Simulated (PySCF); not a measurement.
```xyz
13
charge 0, multiplicity 1
F     1.7405   -0.6189    1.0270
C     1.7333   -0.1234   -0.2180
F     2.0521   -1.0578   -1.1055
C     0.3169    0.3801   -0.5672
O    -0.2622    1.3273    0.2952
C    -1.3688    0.5308    0.7097
C    -0.7749   -0.6208   -0.2383
F    -1.6825   -0.9929   -1.0953
H     2.5155    0.6664   -0.3510
H     0.3244    0.7372   -1.5923
H    -2.2932    0.9907    0.3341
H    -1.4392    0.3791    1.7781
H    -0.4184   -1.4402    0.2872
```

Geometry: a frame of a GFN2-xTB molecular-dynamics simulation, not a minimum.

Describe the molecule in this file.

The molecule is C₄H₅F₃O. As SMILES it reads `FC(F)[C@@H]1OC[C@H]1F`. Independent rings (smallest set): 1 of 4 members. Among its groups: ether, C–F bond. Coordination, clear cases only: 1 C tetrahedral; 1 O bent.

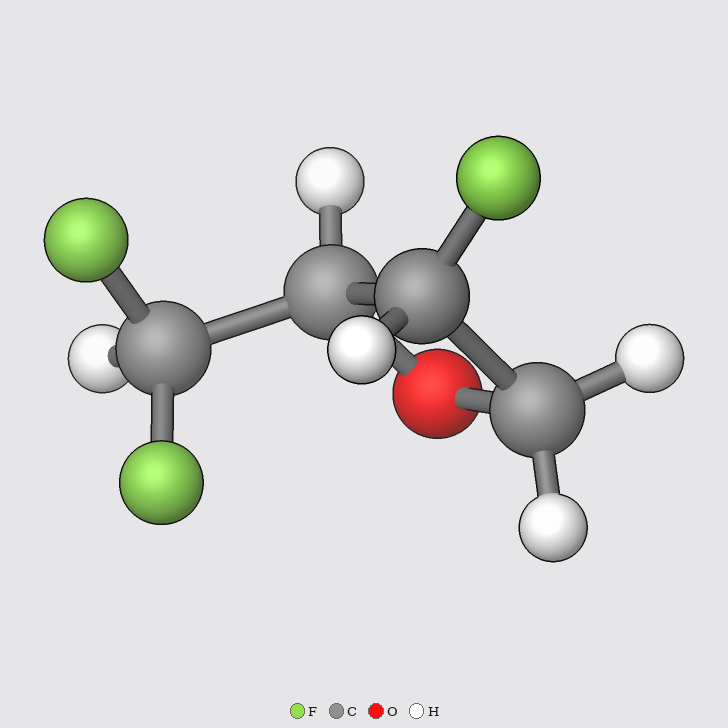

Cost: the PBE0/pcSseg-1 NMR shielding run behind this (13 atoms in its input) took 53 s of wall time on one thread (processor not recorded).
